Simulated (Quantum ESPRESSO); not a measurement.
# Magnetic state of YMn2Si2 from several starts

Aim: find out which collinear order of YMn2Si2 costs least.

Main program and level: Quantum ESPRESSO 7.5; LDA; plane waves with GBRV 1.5 LDA potentials, no spin-orbit coupling.

The database entry behind the starting cell has ideal inner coordinates that were not refined, so it need not match the best structure at ambient conditions.

**1. The starting structure**

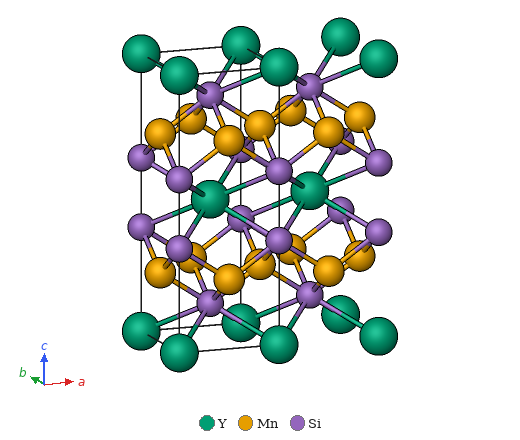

Start, viewed slightly off an axis; yttrium teal, manganese orange, silicon purple. 2×1×1 cells are drawn. This picture shows the conventional cell, with its axes. Some periodic images of atoms are drawn too.

As a file:

```cif
data_structure
_symmetry_space_group_name_H-M 'P 1'
_symmetry_Int_Tables_number 1
_cell_length_a 5.9191
_cell_length_b 5.9191
_cell_length_c 5.9191
_cell_angle_alpha 141.284
_cell_angle_beta 141.284
_cell_angle_gamma 55.908
_cell_volume 80.51
loop_
_atom_site_label
_atom_site_type_symbol
_atom_site_fract_x
_atom_site_fract_y
_atom_site_fract_z
_atom_site_occupancy
Y1 Y 0.00000 0.00000 0.00000 1
Mn2 Mn 0.75000 0.25000 0.50000 1
Mn3 Mn 0.25000 0.75000 0.50000 1
Si4 Si 0.37500 0.37500 0.00000 1
Si5 Si 0.62500 0.62500 0.00000 1
```

The cell comes from the Crystallography Open Database.

**2. Run 1 (ferro ++)**

The signs are those of the starting moments on the seeded atoms, the atoms that are given a moment.

Input file pw.in:

```
&CONTROL
  calculation = 'scf'
  prefix = 'pwscf'
  outdir = './tmp'
  pseudo_dir = './pseudo'
  disk_io = 'nowf'
/
&SYSTEM
  ibrav = 0
  nat = 5
  ntyp = 3
  ecutwfc = 40
  ecutrho = 280
  nbnd = 37
  occupations = 'smearing'
  smearing = 'fd'
  degauss = 0.00367493
  nspin = 2
  starting_magnetization(1) = 0
  starting_magnetization(2) = 0.2333
  starting_magnetization(3) = 0
/
&ELECTRONS
  conv_thr = 1d-08
  electron_maxstep = 150
  mixing_beta = 0.3
/
ATOMIC_SPECIES
Y      88.9058 y_lda_v1.4.uspp.F.UPF
Mn     54.9380 mn_lda_v1.5.uspp.F.UPF
Si     28.0850 si_lda_v1.uspp.F.UPF
CELL_PARAMETERS bohr
  -3.7076426565    3.7076426565    9.8804330426
   3.7076426565   -3.7076426565    9.8804330426
   3.7076426565    3.7076426565   -9.8804330426
ATOMIC_POSITIONS crystal
Y       0.0000000000    0.0000000000    0.0000000000
Mn      0.7500000000    0.2500000000    0.5000000000
Mn      0.2500000000    0.7500000000    0.5000000000
Si      0.3750000000    0.3750000000    0.0000000000
Si      0.6250000000    0.6250000000    0.0000000000
K_POINTS automatic
10 10 10 0 0 0
```

The run is started by

```console
> OMP_NUM_THREADS=1 mpirun -n 4 pw.x -nk 4 -in pw.in > pw.out
```

Log:

```text
Program PWSCF v.7.5 starts

     Message from routine setup:
     using ibrav=0 with symmetry is DISCOURAGED, use correct ibrav instead

     K-points division:     npool     =       4
     Subspace diagonalization in iterative solution of the eigenvalue problem:

     G-vector sticks info
     --------------------
     sticks:   dense  smooth     PW     G-vecs:    dense   smooth      PW
     Sum        2303    1323    475                42973    18547    3991

     Using Slab Decomposition

     bravais-lattice index     =            0
     lattice parameter (alat)  =      11.1855  a.u.
     unit-cell volume          =     543.2900 (a.u.)^3
     number of atoms/cell      =            5
     number of atomic types    =            3
     number of electrons       =        49.00
     number of Kohn-Sham states=           37
     kinetic-energy cutoff     =      40.0000  Ry
     charge density cutoff     =     280.0000  Ry
     scf convergence threshold =      1.0E-08
     mixing beta               =       0.3000
     number of iterations used =            8  plain     mixing
     Exchange-correlation= SLA  PZ   NOGX NOGC
                           (   1   1   0   0   0   0   0)

     celldm(1)=  11.185535  celldm(2)=   0.000000  celldm(3)=   0.000000
     celldm(4)=   0.000000  celldm(5)=   0.000000  celldm(6)=   0.000000

     crystal axes: (cart. coord. in units of alat)
               a(1) = (  -0.331468   0.331468   0.883322 )
               a(2) = (   0.331468  -0.331468   0.883322 )
               a(3) = (   0.331468   0.331468  -0.883322 )

     reciprocal axes: (cart. coord. in units 2 pi/alat)
               b(1) = ( -0.000000  1.508443  0.566045 )
               b(2) = (  1.508443 -0.000000  0.566045 )
               b(3) = (  1.508443  1.508443  0.000000 )

     PseudoPot. # 1 for Y  read from file:
     y_lda_v1.4.uspp.F.UPF
     Pseudo is Ultrasoft + core correction, Zval = 11.0
     Generated by new atomic code, or converted to UPF format
     Using radial grid of  885 points,  6 beta functions with:
                l(1) =   0
                l(2) =   0
                l(3) =   1
                l(4) =   1
                l(5) =   2
                l(6) =   2
     Q(r) pseudized with  8 coefficients,  rinner =    1.200   1.200   1.200
                                                       1.200   1.200

     PseudoPot. # 2 for Mn read from file:
     mn_lda_v1.5.uspp.F.UPF
     Pseudo is Ultrasoft + core correction, Zval = 15.0
     Generated by new atomic code, or converted to UPF format
     Using radial grid of  859 points,  6 beta functions with:
                l(1) =   0
                l(2) =   0
                l(3) =   1
                l(4) =   1
                l(5) =   2
                l(6) =   2
     Q(r) pseudized with  8 coefficients,  rinner =    0.950   0.950   0.950
                                                       0.950   0.950

     PseudoPot. # 3 for Si read from file:
     si_lda_v1.uspp.F.UPF
     Pseudo is Ultrasoft + core correction, Zval =  4.0
     Generated by new atomic code, or converted to UPF format
     Using radial grid of  899 points,  6 beta functions with:
                l(1) =   0
                l(2) =   0
                l(3) =   1
                l(4) =   1
                l(5) =   2
                l(6) =   2
     Q(r) pseudized with  8 coefficients,  rinner =    0.900   0.900   0.900
                                                       0.900   0.900

     atomic species   valence    mass     pseudopotential
     Y                11.00    88.90580     Y ( 1.00)
     Mn               15.00    54.93800     Mn( 1.00)
     Si                4.00    28.08500     Si( 1.00)

     Starting magnetic structure
     atomic species   magnetization
     Y               0.000
     Mn              0.233
     Si              0.000

     16 Sym. Ops., with inversion, found

   Cartesian axes

     site n.     atom                  positions (alat units)
         1        Y      tau(   1) = (   0.0000000   0.0000000   0.0000000  )
         2        Mn     tau(   2) = (   0.0000000   0.3314676   0.4416612  )
         3        Mn     tau(   3) = (   0.3314676   0.0000000   0.4416612  )
         4        Si     tau(   4) = (   0.0000000   0.0000000   0.6624918  )
         5        Si     tau(   5) = (   0.0000000   0.0000000   1.1041530  )

     number of k points=   102  Fermi-Dirac smearing, width (Ry)=  0.0037

     Number of k-points >= 100: set verbosity='high' to print them.

     Dense  grid:    42973 G-vectors     FFT dimensions: (  60,  60,  60)

     Smooth grid:    18547 G-vectors     FFT dimensions: (  45,  45,  45)

     Check: negative core charge=   -0.000029
     Generating pointlists ...
     new r_m :   0.2137 (alat units)  2.3909 (a.u.) for type    1
     new r_m :   0.1643 (alat units)  1.8377 (a.u.) for type    2
     new r_m :   0.1643 (alat units)  1.8377 (a.u.) for type    3

     Initial potential from superposition of free atoms

     starting charge      47.9949, renormalised to      49.0000
     Starting wfcs are   47 randomized atomic wfcs

     Self-consistent Calculation

     iteration #  1     ecut=    40.00 Ry     beta= 0.30
     Davidson diagonalization with overlap
     ethr =  1.00E-02,  avg # of iterations =  3.1

     total energy              =    -534.20053995 Ry
     estimated scf accuracy    <       2.00943787 Ry

     total magnetization       =     4.05 Bohr mag/cell
     absolute magnetization    =     4.62 Bohr mag/cell

     iteration #  2     ecut=    40.00 Ry     beta= 0.30
     Davidson diagonalization with overlap
     ethr =  4.10E-03,  avg # of iterations =  2.2

     total energy              =    -534.26141859 Ry
     estimated scf accuracy    <       3.32970265 Ry

     total magnetization       =     3.33 Bohr mag/cell
     absolute magnetization    =     4.19 Bohr mag/cell

     iteration #  3     ecut=    40.00 Ry     beta= 0.30
     Davidson diagonalization with overlap
     ethr =  4.10E-03,  avg # of iterations =  1.1

     total energy              =    -534.64875012 Ry
     estimated scf accuracy    <       0.23447680 Ry

     total magnetization       =     4.15 Bohr mag/cell
     absolute magnetization    =     4.81 Bohr mag/cell

     [... further iterations left out ...]

     iteration # 10     ecut=    40.00 Ry     beta= 0.30
     Davidson diagonalization with overlap
     ethr =  2.26E-07,  avg # of iterations =  1.8

     total energy              =    -534.68823555 Ry
     estimated scf accuracy    <       0.00003185 Ry

     total magnetization       =     3.41 Bohr mag/cell
     absolute magnetization    =     3.95 Bohr mag/cell

     iteration # 11     ecut=    40.00 Ry     beta= 0.30
     Davidson diagonalization with overlap
     ethr =  6.50E-08,  avg # of iterations =  1.2

     total energy              =    -534.68823845 Ry
     estimated scf accuracy    <       0.00000108 Ry

     total magnetization       =     3.42 Bohr mag/cell
     absolute magnetization    =     3.95 Bohr mag/cell

     iteration # 12     ecut=    40.00 Ry     beta= 0.30
     Davidson diagonalization with overlap
     ethr =  2.20E-09,  avg # of iterations =  4.9

     total energy              =    -534.68823919 Ry
     estimated scf accuracy    <       0.00000012 Ry

     total magnetization       =     3.42 Bohr mag/cell
     absolute magnetization    =     3.95 Bohr mag/cell

     iteration # 13     ecut=    40.00 Ry     beta= 0.30
     Davidson diagonalization with overlap
     ethr =  2.53E-10,  avg # of iterations =  2.4

     Magnetic moment per site  (integrated on atomic sphere of radius R)
     atom   1 (R=0.214)  charge=  8.8715  magn= -0.0440
     atom   2 (R=0.164)  charge= 13.0570  magn=  1.7067
     atom   3 (R=0.164)  charge= 13.0570  magn=  1.7067
     atom   4 (R=0.164)  charge=  1.8952  magn= -0.0527
     atom   5 (R=0.164)  charge=  1.8952  magn= -0.0527

     End of self-consistent calculation

     Number of k-points >= 100: set verbosity='high' to print the bands.

     the Fermi energy is    12.3480 ev

!    total energy              =    -534.68823923 Ry
     estimated scf accuracy    <          9.8E-09 Ry
     smearing contrib. (-TS)   =      -0.00170266 Ry
     internal energy E=F+TS    =    -534.68653657 Ry

     The total energy is F=E-TS. E is the sum of the following terms:
     one-electron contribution =    -304.62992130 Ry
     hartree contribution      =     172.86874385 Ry
     xc contribution           =     -88.57500346 Ry
     ewald contribution        =    -314.35035565 Ry

     total magnetization       =     3.42 Bohr mag/cell
     absolute magnetization    =     3.95 Bohr mag/cell

     convergence has been achieved in  13 iterations

=------------------------------------------------------------------------------=
   JOB DONE.
=------------------------------------------------------------------------------=
```

Run time: 3.1 min. Hardware: 4 MPI ranks of Arm Neoverse V1, shared host; peak memory 0.72 GiB; 13 min of CPU time.

Spin moment in the atom's sphere by atom:

```tsv
atom	spin moment in the atom's sphere (μB)
Y1	-0.04
Mn2	1.71
Mn3	1.71
Si4	-0.05
Si5	-0.05
```

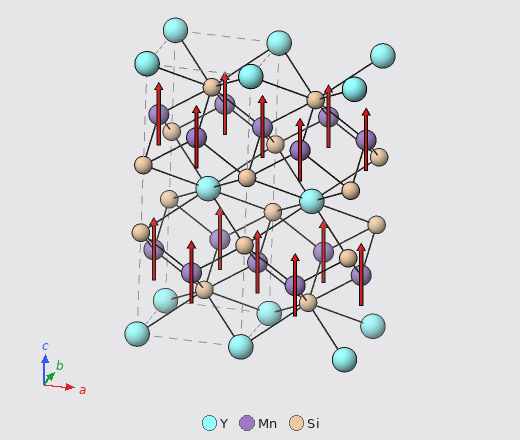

Spin moment in the atom's sphere as arrows, the longest 1.71 μB. Up and down stand for the sign. Arrows give size and sign along the axis of quantisation, drawn up and down the page. 2×1×1 conventional cells are drawn. Some periodic images of atoms are drawn too.

Read from the output:

| Property | Result |
| --- | --- |
| smearing term TS | 0.02317 eV |
| magnetization | 3.418 μB |
| absolute magnetization | 3.952 μB |
| final state | ferromagnetic |

(Continued in part 2 of 2.)

[Logs and program files are shortened in this print: banners, set-up blocks, solver, clock and traceback lines can be left out without a mark of their own.]

[Logs are printed without paths, hosts, clocks, repeated set-up lines and the standing remarks that a program may print on its own settings, such as how far it seeks lower states.]

[Hosts, paths, dates, database ids (printed as entryN), source tags and the programs' standing remarks are cut or masked in the printed files.]

[Where a cell is said to come from a database of computed structures, the database is the Materials Project.]
